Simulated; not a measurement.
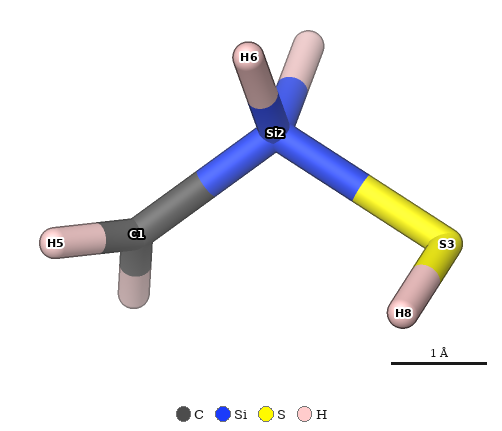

Figure 1. The starting structure (stick view, seen at a tilt; atoms are numbered from 1 in the order of the input).

**Nudged elastic band of CH₅SSi**

- system: CH₅SSi, multiplicity 2
- method: UKS PBE0/def2-SVP

It belongs to a series of runs on one base structure; here: band between the two ends. Figures and captions count atoms from 1; the log counts them from 0 in places.

### The input
```yaml
crystal:
  periodic: [false, false, false]
  atoms:
    - { symbol: C, position_ang: [-0.864294, 0.312652, -0.965347] }
    - { symbol: Si, position_ang: [0.564357, 0.371849, 0.201855] }
    - { symbol: S, position_ang: [1.023917, -1.576903, 1.010138] }
    - { symbol: H, position_ang: [-0.84132, -0.291773, -1.878967] }
    - { symbol: H, position_ang: [-1.810438, 0.830996, -0.773443] }
    - { symbol: H, position_ang: [0.273503, 1.349979, 1.291998] }
    - { symbol: H, position_ang: [1.832654, 0.746311, -0.491314] }
    - { symbol: H, position_ang: [-0.17838, -1.74311, 1.605069] }
magnetization:
  spin_polarized: true
  initial_magnetization: 1
basis:
  gaussian: { orbitals: def2-SVP }
hamiltonian:
  xc: pbe0
neb:
  order_check: false
  images: 7
  f_tol: 0.05
  max_iterations: 60
  final_atoms:
    - { symbol: C, position_ang: [-1.5082727, 0.16751495, -0.84041015] }
    - { symbol: Si, position_ang: [-0.05531272, 0.3348567, 0.03173158] }
    - { symbol: S, position_ang: [1.02718242, -1.2089683, 1.00888439] }
    - { symbol: H, position_ang: [-2.0297755, -0.78204508, -0.98180158] }
    - { symbol: H, position_ang: [-1.96750346, 1.04785703, -1.2995954] }
    - { symbol: H, position_ang: [0.664304, 1.61552114, 0.23023814] }
    - { symbol: H, position_ang: [3.71254674, 1.0049073, 1.20093329] }
    - { symbol: H, position_ang: [0.15683022, -2.17964274, 0.65000872] }
  initial_path:
    images:
      - { positions_ang: [[-0.864294, 0.312652, -0.965347], [0.564357, 0.371849, 0.201855], [1.023917, -1.576903, 1.010138], [-0.84132, -0.291773, -1.878967], [-1.810438, 0.830996, -0.773443], [0.273503, 1.349979, 1.291998], [1.832654, 0.746311, -0.491314], [-0.17838, -1.74311, 1.605069]] }
      - { positions_ang: [[-0.88522783, 0.33261561, -0.97280003], [0.54177215, 0.45016555, 0.18229504], [1.0574193, -1.50504865, 0.95202025], [-0.84419054, -0.2664328, -1.88321317], [-1.84578877, 0.79791673, -0.76997118], [0.23262836, 1.3616352, 1.30452192], [1.85502044, 0.53524253, -0.39084715], [-0.11163412, -1.70609317, 1.57798331]] }
      - { positions_ang: [[-0.90616165, 0.35257922, -0.98025307], [0.51918729, 0.5284821, 0.16273509], [1.0909216, -1.4331943, 0.89390249], [-0.84706108, -0.2410926, -1.88745933], [-1.88113953, 0.76483745, -0.76649936], [0.19175373, 1.37329141, 1.31704585], [1.87738689, 0.32417406, -0.29038029], [-0.04488824, -1.66907634, 1.55089762]] }
      - { positions_ang: [[-0.92709548, 0.37254283, -0.9877061], [0.49660244, 0.60679864, 0.14317513], [1.12442389, -1.36133995, 0.83578474], [-0.84993162, -0.2157524, -1.8917055], [-1.9164903, 0.73175818, -0.76302753], [0.15087909, 1.38494761, 1.32956977], [1.89975333, 0.11310559, -0.18991344], [0.02185764, -1.6320595, 1.52381193]] }
      - { positions_ang: [[-0.94802931, 0.39250644, -0.99515914], [0.47401759, 0.68511519, 0.12361518], [1.15792619, -1.28948559, 0.77766699], [-0.85280216, -0.1904122, -1.89595167], [-1.95184107, 0.6986789, -0.75955571], [0.11000445, 1.39660382, 1.34209369], [1.92211977, -0.09796289, -0.08944658], [0.08860352, -1.59504267, 1.49672624]] }
      - { positions_ang: [[-1.08809015, 0.33625857, -0.95647189], [0.34168501, 0.59755057, 0.10064428], [1.12524025, -1.26935627, 0.83547134], [-1.14704549, -0.33832042, -1.66741415], [-1.95575667, 0.78597344, -0.89456563], [0.24857934, 1.45133315, 1.0641298], [2.36972651, 0.17775466, 0.23314839], [0.1056602, -1.74119269, 1.28504686]] }
      - { positions_ang: [[-1.228151, 0.2800107, -0.91778464], [0.20935243, 0.50998594, 0.07767338], [1.09255431, -1.24922695, 0.89327569], [-1.44128883, -0.48622864, -1.43887662], [-1.95967227, 0.87326797, -1.02957555], [0.38715423, 1.50606248, 0.78616591], [2.81733326, 0.45347221, 0.55574336], [0.12271687, -1.88734271, 1.07336748]] }
      - { positions_ang: [[-1.36821185, 0.22376282, -0.87909739], [0.07701986, 0.42242132, 0.05470248], [1.05986837, -1.22909762, 0.95108004], [-1.73553217, -0.63413686, -1.2103391], [-1.96358787, 0.9605625, -1.16458548], [0.52572911, 1.56079181, 0.50820203], [3.26494, 0.72918975, 0.87833832], [0.13977355, -2.03349272, 0.8616881]] }
      - { positions_ang: [[-1.5082727, 0.16751495, -0.84041015], [-0.05531272, 0.3348567, 0.03173158], [1.02718242, -1.2089683, 1.00888439], [-2.0297755, -0.78204508, -0.98180158], [-1.96750346, 1.04785703, -1.2995954], [0.664304, 1.61552114, 0.23023814], [3.71254674, 1.0049073, 1.20093329], [0.15683022, -2.17964274, 0.65000872]] }
```

Hardware: 2 threads of Arm Neoverse V2, 24 GiB of memory available, shared host.

Run as:
```bash
dft run input.yaml --threads 2 --pin off --max-ram 3072MiB --backend cpu --events-out ev --progress --plain --runs-dir out
```

### The program's output
```
Engine: dft, aarch64-unknown-linux-gnu
Functional definition: PBE0
  parameter a = 0.25
  parameter kappa = 0.804
  parameter beta = 0.06672455060314922
  exchange = (1 - a)*pbe_x(kappa = kappa, mu = beta*pi^2/3) + a*exact_x
  correlation = pbe_c(beta = beta)
787 factors; integrals over basis functions are off by at most 3.2e-4 eV
mean field evaluation 1: about -19808.3588 eV, gradient 3.2e1 eV
mean field evaluation 2: about -19786.5184 eV, gradient 5.4e1 eV
mean field evaluation 4: about -19815.2487 eV, gradient 4.7e0 eV
mean field evaluation 8: about -19815.4316 eV, gradient 1.7e-1 eV
mean field evaluation 16: about -19815.4320 eV, gradient 1.5e-4 eV
mean field -19815.43195341 eV, -728.2036929057 hartree, gradient 4.4e-5 eV, S^2 0.754342; 0 other end points of the search recorded, 0 dependent functions left out
the calculation of the forces begins
reference -19815.43197760 eV, -728.2036937948 hartree; 21, 20 occupied and 54, 55 virtual orbitals, 787 factors
791 factors; integrals over basis functions are off by at most 3.5e-4 eV
mean field evaluation 32: about -19812.8387 eV, gradient 1.1e-3 eV
mean field -19812.83872045 eV, -728.1083933521 hartree, gradient 5.7e-5 eV, S^2 0.750015; 2 other end points of the search recorded, 0 dependent functions left out
[... from here on the field's lines of each further geometry are left out, up to the last ...]
NEB iter   1: max|band force component| = 7.926e0 eV/Å  barrier→ = 5.4570 eV  barrier← = 2.8637 eV  Δτ_max = 0.1974 Å  (324 SCF iters)
NEB iter   2: max|band force component| = 3.703e0 eV/Å  barrier→ = 3.1036 eV  barrier← = 0.5104 eV  Δτ_max = 0.2000 Å  (244 SCF iters)
NEB iter   3: max|band force component| = 2.544e0 eV/Å  barrier→ = 2.7568 eV  barrier← = 0.1636 eV  Δτ_max = 0.1906 Å  (229 SCF iters)
NEB iter   4: max|band force component| = 2.017e0 eV/Å  barrier→ = 2.6825 eV  barrier← = 0.0893 eV  Δτ_max = 0.1964 Å  (224 SCF iters)
NEB iter   5: max|band force component| = 1.518e0 eV/Å  barrier→ = 2.6579 eV  barrier← = 0.0646 eV  Δτ_max = 0.1834 Å  (221 SCF iters)
NEB iter   6: max|band force component| = 1.410e0 eV/Å  barrier→ = 2.6414 eV  barrier← = 0.0482 eV  Δτ_max = 0.1583 Å  (218 SCF iters)
NEB iter   7: max|band force component| = 1.163e0 eV/Å  barrier→ = 2.6157 eV  barrier← = 0.0225 eV  Δτ_max = 0.1826 Å  (218 SCF iters)
NEB iter   8: max|band force component| = 9.423e-1 eV/Å  barrier→ = 2.6067 eV  barrier← = 0.0134 eV  Δτ_max = 0.1573 Å  (221 SCF iters)
NEB iter   9: max|band force component| = 8.109e-1 eV/Å  barrier→ = 2.6664 eV  barrier← = 0.0731 eV  Δτ_max = 0.1941 Å  (214 SCF iters)
NEB iter  10: max|band force component| = 7.829e-1 eV/Å  barrier→ = 2.6319 eV  barrier← = 0.0387 eV  Δτ_max = 0.0987 Å  (220 SCF iters)
NEB iter  11: max|band force component| = 5.245e-1 eV/Å  barrier→ = 2.6430 eV  barrier← = 0.0498 eV  Δτ_max = 0.1000 Å  (215 SCF iters)
NEB iter  12: max|band force component| = 7.449e-1 eV/Å  barrier→ = 2.6236 eV  barrier← = 0.0303 eV  Δτ_max = 0.0500 Å  (218 SCF iters)
NEB iter  13: max|band force component| = 2.205e-1 eV/Å  barrier→ = 2.6086 eV  barrier← = 0.0154 eV  CI = image 5  Δτ_max = 0.0999 Å  (212 SCF iters)
NEB iter  14: max|band force component| = 1.264e-1 eV/Å  barrier→ = 2.6023 eV  barrier← = 0.0091 eV  CI = image 5  Δτ_max = 0.1000 Å  (201 SCF iters)
NEB iter  15: max|band force component| = 2.398e-1 eV/Å  barrier→ = 2.5960 eV  barrier← = 0.0027 eV  CI = image 5  Δτ_max = 0.0501 Å  (210 SCF iters)
NEB iter  16: max|band force component| = 1.726e-1 eV/Å  barrier→ = 2.5934 eV  barrier← = 0.0002 eV  CI = image 7  Δτ_max = 0.0501 Å  (205 SCF iters)
NEB iter  17: max|band force component| = 1.977e-1 eV/Å  barrier→ = 2.5933 eV  barrier← = 0.0001 eV  CI = image 7  Δτ_max = 0.0250 Å  (201 SCF iters)
NEB iter  18: max|band force component| = 7.403e-2 eV/Å  barrier→ = 2.5932 eV  barrier← = -0.0001 eV  CI = image 7  Δτ_max = 0.0499 Å  (199 SCF iters)
NEB iter  19: max|band force component| = 7.487e-2 eV/Å  barrier→ = 2.5931 eV  barrier← = -0.0001 eV  CI = image 7  Δτ_max = 0.0250 Å  (204 SCF iters)
NEB iter  20: max|band force component| = 8.634e-2 eV/Å  barrier→ = 2.5931 eV  barrier← = -0.0001 eV  CI = image 7  Δτ_max = 0.0125 Å  (204 SCF iters)
NEB iter  21: max|band force component| = 6.030e-2 eV/Å  barrier→ = 2.5931 eV  barrier← = -0.0001 eV  CI = image 7  Δτ_max = 0.0125 Å  (197 SCF iters)
NEB iter  22: max|band force component| = 4.196e-2 eV/Å  barrier→ = 2.5931 eV  barrier← = -0.0002 eV  CI = image 7  Δτ_max = 0.0071 Å  (190 SCF iters)
the calculation of the forces begins
reference -19812.84031962 eV, -728.1084521205 hartree; 21, 20 occupied and 54, 55 virtual orbitals, 790 factors
790 factors; integrals over basis functions are off by at most 3.4e-4 eV
mean field evaluation 1248: about -19812.8386 eV, gradient 2.0e-1 eV
mean field -19812.83888574 eV, -728.1083994265 hartree, gradient 5.0e-5 eV, S^2 0.750018; 3 other end points of the search recorded, 0 dependent functions left out
the calculation of the forces begins
reference -19812.83891479 eV, -728.1084004940 hartree; 21, 20 occupied and 54, 55 virtual orbitals, 790 factors
NEB iter  23: max|band force component| = 4.196e-2 eV/Å  barrier→ = 2.5931 eV  barrier← = -0.0002 eV  CI = image 7  Δτ_max = 0.0000 Å  (277 SCF iters)
```

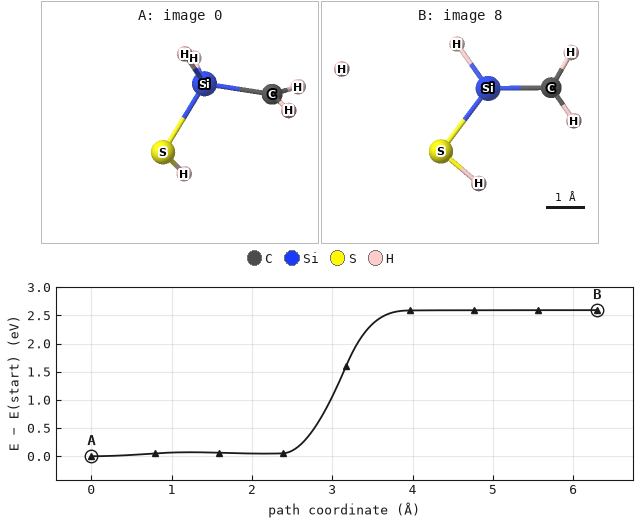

Figure 2. Images of the last band (counted from 0; ball-and-stick, seen on its broad side) above the energy along the path; the line is a cubic interpolation that uses the forces. No image lies above both ends; the end is 2.593 eV above the start. The path is 6.30 Å long. The band converged in 23 iterations.

```
Total energy: -19812.83891479 eV, -728.1084004940 hartree
Atom 0 at    -1.412897     0.196946    -0.884599 Å, force     0.000902    -0.003939     0.000971 eV/Å
Atom 1 at    -0.106218     0.337837     0.197908 Å, force    -0.001275     0.003380    -0.001840 eV/Å
Atom 2 at     0.891344    -1.247317     1.198552 Å, force     0.001048     0.000784     0.000130 eV/Å
Atom 3 at    -1.867611    -0.754790    -1.169701 Å, force    -0.000393     0.001058    -0.000739 eV/Å
Atom 4 at    -1.841717     1.096050    -1.336563 Å, force     0.001324     0.000829     0.000877 eV/Å
Atom 5 at     0.523558     1.619021     0.596236 Å, force    -0.002109    -0.000596     0.000673 eV/Å
Atom 6 at     3.693234     0.963555     0.750927 Å, force     0.000982    -0.000880    -0.000266 eV/Å
Atom 7 at     0.120305    -2.211301     0.647228 Å, force    -0.000477    -0.000635     0.000195 eV/Å
Dipole moment:    -0.007133    -0.058011    -0.002071 e Å
this run last wrote the band of iteration 23 to [file]; this run last wrote the band within `neb.f_tol` of iteration 22 to [file]
```

### The last band as extended XYZ (Å, eV, eV/Å)
```
8
Properties=species:S:1:pos:R:3:forces:R:3 image=0 energy=-19815.43195
C    -0.8643    0.3127   -0.9653   -0.0088   0.0079   0.0046
Si    0.5644    0.3718    0.2019   -0.0002  -0.0002  -0.0049
S     1.0239   -1.5769    1.0101   -0.0051  -0.0054   0.0065
H    -0.8413   -0.2918   -1.8790    0.0025  -0.0016   0.0000
H    -1.8104    0.8310   -0.7734    0.0028  -0.0038  -0.0041
H     0.2735    1.3500    1.2920    0.0014   0.0019   0.0020
H     1.8327    0.7463   -0.4913    0.0013   0.0016  -0.0008
H    -0.1784   -1.7431    1.6051    0.0059  -0.0005  -0.0033
8
Properties=species:S:1:pos:R:3:forces:R:3 image=1 energy=-19815.38219
C    -0.8712    0.2589   -0.8600    0.0390  -0.0028   0.0145
Si    0.5913    0.4336    0.2555   -0.0025  -0.0067  -0.0048
S     1.0077   -1.4523    1.2317    0.0475  -0.0232  -0.0534
H    -0.9392   -0.5356   -1.6111   -0.0074   0.0061  -0.0192
H    -1.7270    0.9413   -0.8145   -0.0077  -0.0151  -0.0096
H     0.3348    1.5305    1.2361   -0.0153  -0.0142   0.0080
H     1.8418    0.7629   -0.4943    0.0054   0.0261   0.0029
H    -0.2382   -1.9393    1.0568   -0.0589   0.0297   0.0616
8
Properties=species:S:1:pos:R:3:forces:R:3 image=2 energy=-19815.36994
C    -0.9056    0.2932   -0.8262    0.0384  -0.0004   0.0245
Si    0.5627    0.4448    0.2855   -0.0081  -0.0097  -0.0121
S     0.7012   -1.2969    1.5634   -0.0461   0.0196   0.0320
H    -1.0037   -0.5373   -1.5351   -0.0196   0.0330  -0.0263
H    -1.7409    1.0006   -0.8152   -0.0262  -0.0142   0.0079
H     0.4375    1.6202    1.1942    0.0107   0.0025  -0.0069
H     1.8116    0.5998   -0.5236    0.0034  -0.0159  -0.0078
H     0.1372   -2.1244    0.6570    0.0474  -0.0148  -0.0113
8
Properties=species:S:1:pos:R:3:forces:R:3 image=3 energy=-19815.38135
C    -0.9577    0.3373   -0.8369    0.0230   0.0028   0.0022
Si    0.4989    0.4163    0.3014    0.0146   0.0011  -0.0003
S     0.5829   -1.3149    1.5842   -0.0310   0.0056   0.0141
H    -1.3314   -0.6033   -1.2573    0.0177   0.0084  -0.0036
H    -1.5177    1.2296   -1.1397    0.0074   0.0059   0.0041
H     0.3763    1.5761    1.2317    0.0052   0.0007   0.0097
H     1.7881    0.5664   -0.4529   -0.0752  -0.0272  -0.0209
H     0.5607   -2.2075    0.5695    0.0383   0.0027  -0.0053
8
Properties=species:S:1:pos:R:3:forces:R:3 image=4 energy=-19813.82645
C    -1.0701    0.2786   -0.8344    0.6025   0.0731   0.0148
Si    0.4074    0.4028    0.3034    2.5265   0.3813  -0.8529
S     0.7918   -1.3542    1.4696   -0.2557  -0.1527   0.2257
H    -1.4578   -0.6481   -1.2847    0.2050   0.0612   0.1776
H    -1.5699    1.1854   -1.2075    0.1346  -0.0416   0.1307
H     0.2988    1.5852    1.1819   -0.2640   0.0839   0.2007
H     2.3541    0.7872   -0.2366   -2.9080  -0.4342   0.1785
H     0.2457   -2.2369    0.6083   -0.0409   0.0290  -0.0751
8
Properties=species:S:1:pos:R:3:forces:R:3 image=5 energy=-19812.84368
C    -1.1707    0.2606   -0.8512    0.0000   0.0026  -0.0135
Si   -0.0892    0.3325    0.4621    0.0223  -0.0049   0.0189
S     0.8189   -1.3155    1.4486   -0.0114  -0.0067  -0.0113
H    -1.4827   -0.6687   -1.3338   -0.0015  -0.0001   0.0017
H    -1.5798    1.1863   -1.2662   -0.0002   0.0014  -0.0032
H     0.3389    1.5819    1.1342   -0.0116   0.0041   0.0057
H     2.9255    0.8605   -0.2411   -0.0046  -0.0026  -0.0079
H     0.2390   -2.2377    0.6474    0.0070   0.0063   0.0095
8
Properties=species:S:1:pos:R:3:forces:R:3 image=6 energy=-19812.84029
C    -1.3002    0.2276   -0.8824    0.0305  -0.0154   0.0178
Si   -0.1441    0.3384    0.3631   -0.0025   0.0146  -0.0020
S     0.7913   -1.2771    1.3753   -0.0081  -0.0071  -0.0101
H    -1.6649   -0.7199   -1.2859   -0.0147   0.0007  -0.0108
H    -1.7096    1.1391   -1.3265   -0.0077   0.0049  -0.0042
H     0.3681    1.6096    0.9270   -0.0033   0.0013   0.0027
H     3.5174    0.9074    0.1671   -0.0008  -0.0017  -0.0014
H     0.1419   -2.2251    0.6623    0.0066   0.0027   0.0081
8
Properties=species:S:1:pos:R:3:forces:R:3 image=7 energy=-19812.83889
C    -1.4129    0.1969   -0.8846    0.0009  -0.0039   0.0010
Si   -0.1062    0.3378    0.1979   -0.0013   0.0034  -0.0018
S     0.8913   -1.2473    1.1986    0.0010   0.0008   0.0001
H    -1.8676   -0.7548   -1.1697   -0.0004   0.0011  -0.0007
H    -1.8417    1.0960   -1.3366    0.0013   0.0008   0.0009
H     0.5236    1.6190    0.5962   -0.0021  -0.0006   0.0007
H     3.6932    0.9636    0.7509    0.0010  -0.0009  -0.0003
H     0.1203   -2.2113    0.6472   -0.0005  -0.0006   0.0002
8
Properties=species:S:1:pos:R:3:forces:R:3 image=8 energy=-19812.83872
C    -1.5083    0.1675   -0.8404    0.0079   0.0027  -0.0001
Si   -0.0553    0.3349    0.0317   -0.0032   0.0022  -0.0020
S     1.0272   -1.2090    1.0089   -0.0070  -0.0014  -0.0057
H    -2.0298   -0.7820   -0.9818   -0.0007  -0.0024   0.0025
H    -1.9675    1.0479   -1.2996    0.0016  -0.0008   0.0018
H     0.6643    1.6155    0.2302   -0.0019  -0.0040   0.0008
H     3.7125    1.0049    1.2009    0.0001   0.0006   0.0000
H     0.1568   -2.1796    0.6500    0.0033   0.0031   0.0027
```

### Results in brief

```json
{"quantity": "outcome", "value": "converged"}
{"quantity": "highest image above the start", "value": "2.593 eV"}
{"quantity": "highest image above the end", "value": "0.000 eV"}
{"quantity": "wall time", "value": "4.9 min (CPU time 9.5 min)"}
{"quantity": "peak memory", "value": "0.2 GiB"}
```

### Remarks

Whether the highest image is a saddle point, and of what order, was not checked.
